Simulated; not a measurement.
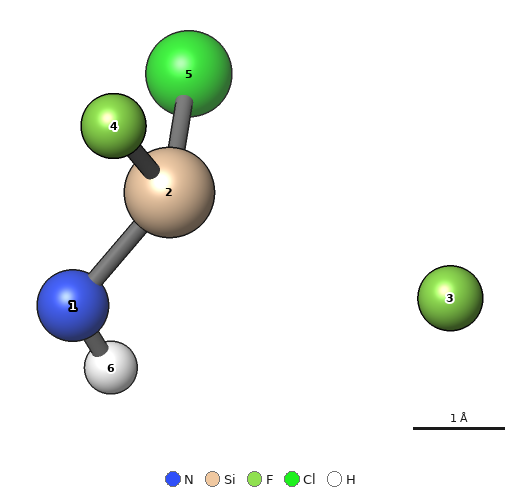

**Figure 1.** The structure (ball-and-stick view, seen at a tilt; atoms are numbered from 1 in the order of the input). Sticks are drawn by distance; a stretched bond gets none, so the picture shows separate pieces.

## Single-point calculation, with input and output: SiNHClF₂

SiNHClF₂, multiplicity 2, computed with CCSD/cc-pVDZ, UHF.

A bond length was changed on purpose from its optimised value. The run did not end well.

### Log
```
Functional definition: HF
  name "HF"
  exchange = exact_x
  correlation = 0
these checks for a lower state are left out or cut short: cluster_reference, increment
1746 factors; integrals over basis functions are off by at most 3.3e-9 eV
mean field evaluation 1: about -27265.6617 eV, gradient 3.5e1 eV
mean field evaluation 2: about -27265.6761 eV, gradient 3.5e1 eV
mean field evaluation 4: about -27270.6633 eV, gradient 1.3e1 eV
mean field evaluation 8: about -27271.5184 eV, gradient 1.1e0 eV
mean field evaluation 16: about -27274.8224 eV, gradient 1.6e-1 eV
mean field evaluation 32: about -27274.7305 eV, gradient 5.0e-1 eV
mean field evaluation 64: about -27271.3781 eV, gradient 1.8e0 eV
mean field evaluation 96: about -27274.7148 eV, gradient 6.3e0 eV
mean field evaluation 128: about -27274.7945 eV, gradient 1.7e-2 eV
mean field evaluation 160: about -27268.8545 eV, gradient 6.3e0 eV
mean field evaluation 192: about -27274.7823 eV, gradient 2.3e0 eV
mean field evaluation 224: about -27271.4940 eV, gradient 3.1e-3 eV
mean field -27274.82304942 eV, -1002.3312595270 hartree, gradient 4.2e-8 eV, S^2 1.639231; 15 other end points of the search recorded, 0 dependent functions left out
13 core orbitals not correlated: weight in the atoms' cores, before any rotation towards them, 1.000 or more for the frozen orbitals, at most 0.000 for the correlated occupied ones
reference -27274.82304942 eV, -1002.3312595270 hartree; 16, 15 occupied and 54, 55 virtual orbitals, 1746 factors
second order -18.15410066 eV of doubles, -0.00000000 eV of singles
cycle   1  -18.85015930 eV  change   -7.0e-1 eV  update   9.9e-2
cycle   2  -19.24754497 eV  change   -4.0e-1 eV  update   3.9e-2
cycle   3  -19.39212748 eV  change   -1.4e-1 eV  update   3.3e-2
cycle   4  -19.42500531 eV  change   -3.3e-2 eV  update   2.4e-2
cycle   5  -19.45416616 eV  change   -2.9e-2 eV  update   1.9e-2
cycle   6  -19.49211925 eV  change   -3.8e-2 eV  update   1.4e-2
cycle   7  -19.52700475 eV  change   -3.5e-2 eV  update   1.1e-2
cycle   8  -19.54055931 eV  change   -1.4e-2 eV  update   9.2e-3
cycle   9  -19.56042503 eV  change   -2.0e-2 eV  update   7.0e-3
cycle  10  -19.56808783 eV  change   -7.7e-3 eV  update   4.9e-3
cycle  11  -19.57318363 eV  change   -5.1e-3 eV  update   3.2e-3
cycle  12  -19.57967215 eV  change   -6.5e-3 eV  update   2.1e-3
cycle  13  -19.57774822 eV  change    1.9e-3 eV  update   1.2e-3
cycle  14  -19.57775299 eV  change   -4.8e-6 eV  update   7.8e-4
cycle  15  -19.57730814 eV  change    4.4e-4 eV  update   4.8e-4
cycle  16  -19.57668137 eV  change    6.3e-4 eV  update   3.3e-4
cycle  17  -19.57692018 eV  change   -2.4e-4 eV  update   2.6e-4
cycle  18  -19.57691442 eV  change    5.8e-6 eV  update   2.2e-4
cycle  19  -19.57704491 eV  change   -1.3e-4 eV  update   1.8e-4
cycle  20  -19.57698357 eV  change    6.1e-5 eV  update   1.6e-4
cycle  21  -19.57691247 eV  change    7.1e-5 eV  update   1.5e-4
cycle  22  -19.57688836 eV  change    2.4e-5 eV  update   1.5e-4
cycle  23  -19.57688340 eV  change    5.0e-6 eV  update   1.5e-4
cycle  24  -19.57689239 eV  change   -9.0e-6 eV  update   1.4e-4
cycle  25  -19.57688564 eV  change    6.8e-6 eV  update   1.4e-4
cycle  26  -19.57690652 eV  change   -2.1e-5 eV  update   1.4e-4
cycle  27  -19.57703593 eV  change   -1.3e-4 eV  update   1.3e-4
cycle  28  -19.57727756 eV  change   -2.4e-4 eV  update   1.2e-4
cycle  29  -19.57751186 eV  change   -2.3e-4 eV  update   9.0e-5
cycle  30  -19.57761208 eV  change   -1.0e-4 eV  update   7.3e-5
cycle  31  -19.57765445 eV  change   -4.2e-5 eV  update   5.8e-5
cycle  32  -19.57767875 eV  change   -2.4e-5 eV  update   4.8e-5
cycle  33  -19.57765459 eV  change    2.4e-5 eV  update   3.8e-5
cycle  34  -19.57759806 eV  change    5.7e-5 eV  update   2.7e-5
cycle  35  -19.57756882 eV  change    2.9e-5 eV  update   1.6e-5
cycle  36  -19.57753893 eV  change    3.0e-5 eV  update   1.2e-5
cycle  37  -19.57752605 eV  change    1.3e-5 eV  update   7.6e-6
cycle  38  -19.57752491 eV  change    1.1e-6 eV  update   4.3e-6
cycle  39  -19.57752202 eV  change    2.9e-6 eV  update   3.4e-6
cycle  40  -19.57751979 eV  change    2.2e-6 eV  update   3.0e-6
cycle  41  -19.57751903 eV  change    7.7e-7 eV  update   2.8e-6
cycle  42  -19.57751828 eV  change    7.5e-7 eV  update   2.7e-6
cycle  43  -19.57751897 eV  change   -6.9e-7 eV  update   2.7e-6
cycle  44  -19.57751941 eV  change   -4.3e-7 eV  update   2.7e-6
cycle  45  -19.57751904 eV  change    3.6e-7 eV  update   2.6e-6
cycle  46  -19.57751822 eV  change    8.3e-7 eV  update   2.6e-6
cycle  47  -19.57751742 eV  change    8.0e-7 eV  update   2.5e-6
cycle  48  -19.57751824 eV  change   -8.2e-7 eV  update   2.4e-6
cycle  49  -19.57751985 eV  change   -1.6e-6 eV  update   2.1e-6
cycle  50  -19.57752122 eV  change   -1.4e-6 eV  update   1.9e-6
cycle  51  -19.57752212 eV  change   -9.0e-7 eV  update   1.8e-6
cycle  52  -19.57752323 eV  change   -1.1e-6 eV  update   1.8e-6
cycle  53  -19.57752463 eV  change   -1.4e-6 eV  update   1.7e-6
cycle  54  -19.57752638 eV  change   -1.8e-6 eV  update   1.7e-6
cycle  55  -19.57752811 eV  change   -1.7e-6 eV  update   1.6e-6
cycle  56  -19.57752891 eV  change   -8.0e-7 eV  update   1.6e-6
cycle  57  -19.57752916 eV  change   -2.5e-7 eV  update   1.6e-6
cycle  58  -19.57752919 eV  change   -2.3e-8 eV  update   1.5e-6
cycle  59  -19.57752842 eV  change    7.6e-7 eV  update   1.5e-6
cycle  60  -19.57752806 eV  change    3.7e-7 eV  update   1.4e-6
cycle  61  -19.57752640 eV  change    1.7e-6 eV  update   1.2e-6
cycle  62  -19.57752533 eV  change    1.1e-6 eV  update   1.0e-6
cycle  63  -19.57752463 eV  change    7.0e-7 eV  update   8.0e-7
cycle  64  -19.57752430 eV  change    3.3e-7 eV  update   6.2e-7
cycle  65  -19.57752442 eV  change   -1.2e-7 eV  update   4.6e-7
cycle  66  -19.57752447 eV  change   -5.3e-8 eV  update   3.1e-7
cycle  67  -19.57752430 eV  change    1.8e-7 eV  update   2.2e-7
cycle  68  -19.57752422 eV  change    7.6e-8 eV  update   1.5e-7
cycle  69  -19.57752415 eV  change    7.6e-8 eV  update   1.0e-7
cycle  70  -19.57752416 eV  change   -1.2e-8 eV  update   7.6e-8
cycle  71  -19.57752421 eV  change   -5.5e-8 eV  update   6.2e-8
cycle  72  -19.57752426 eV  change   -4.3e-8 eV  update   5.1e-8
cycle  73  -19.57752430 eV  change   -4.2e-8 eV  update   4.5e-8
cycle  74  -19.57752432 eV  change   -2.3e-8 eV  update   3.9e-8
cycle  75  -19.57752434 eV  change   -1.3e-8 eV  update   3.6e-8
cycle  76  -19.57752436 eV  change   -2.3e-8 eV  update   3.3e-8
cycle  77  -19.57752439 eV  change   -2.6e-8 eV  update   3.0e-8
cycle  78  -19.57752441 eV  change   -2.7e-8 eV  update   2.7e-8
cycle  79  -19.57752443 eV  change   -1.6e-8 eV  update   2.4e-8
cycle  80  -19.57752443 eV  change   6.1e-10 eV  update   2.1e-8
cycle  81  -19.57752442 eV  change    5.2e-9 eV  update   1.9e-8
cycle  82  -19.57752441 eV  change    1.3e-8 eV  update   1.8e-8
cycle  83  -19.57752440 eV  change    1.3e-8 eV  update   1.5e-8
cycle  84  -19.57752439 eV  change    1.1e-8 eV  update   1.3e-8
cycle  85  -19.57752438 eV  change    7.0e-9 eV  update   1.2e-8
cycle  86  -19.57752437 eV  change    8.9e-9 eV  update   1.2e-8
cycle  87  -19.57752436 eV  change    6.8e-9 eV  update   1.2e-8
cycle  88  -19.57752436 eV  change    4.4e-9 eV  update   1.2e-8
cycle  89  -19.57752436 eV  change    1.8e-9 eV  update   1.1e-8
```

The run was set up as follows.

### Input file
```yaml
crystal:
  periodic: [false, false, false]
  atoms:
    - {symbol: "N", position_ang: [1.285917, 2.044911, 1.375437]}
    - {symbol: Si, position_ang: [1.356417, 1.250111, -0.150163]}
    - {symbol: F, position_ang: [-0.800000, -1.460700, -0.382700]}
    - {symbol: F, position_ang: [2.808017, 0.689911, -0.369063]}
    - {symbol: Cl, position_ang: [0.933817, 2.586311, -1.602063]}
    - {symbol: H, position_ang: [0.338917, 2.218411, 1.716537]}
basis:
  gaussian:
    orbitals: cc-pVDZ
magnetization:
  spin_polarized: true
  initial_magnetization: 1
correlation:
  method: ccsd
  frozen_orbitals: {Cl: 5, F: 1, H: 0, "N": 1, Si: 5}
accuracy: high
scf:
  omitted_lower_state_checks: [cluster_reference, increment]
```

Launch command:
```bash
dft run in.yaml --threads 1 --pin off --max-ram 2610MiB --events-out events.jsonl --progress --plain --runs-dir runs
```

### Outcome

| quantity | value |
| --- | --- |
| outcome | stopped at the time limit |
| hardware | 1 thread of Arm Neoverse V2, 24 GiB of memory available, shared host |
| wall time | 3.3 min |
| peak memory | 0.77 GiB |

### Diagnosis

The run was cut off by its time limit, so the output is incomplete.
